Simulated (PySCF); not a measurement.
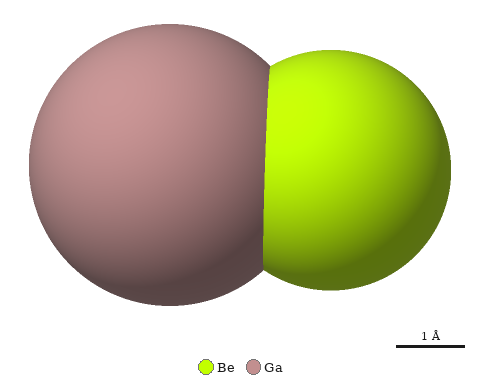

A diatomic species, drawn at its MP2/6-31G(d,p) (UHF) bond length. The species is neutral and a spin doublet. Singly occupied orbitals: π↑. Program: PySCF 2.14.0; non-relativistic.

Give the equilibrium distance, the harmonic wavenumber and the dissociation energy to ground-configuration atoms with CCSD/6-31G(d,p) (UHF); MP2/6-31G(d,p) (UHF).

The species is BeGa.

| level | r_e (Å) | ω_e (cm⁻¹) | D_e (eV) |
| --- | --- | --- | --- |
| CCSD/6-31G(d,p) (UHF) | 2.460 | 281 | 0.40 |
| MP2/6-31G(d,p) (UHF) | 2.387 | 370 | 0.59 |
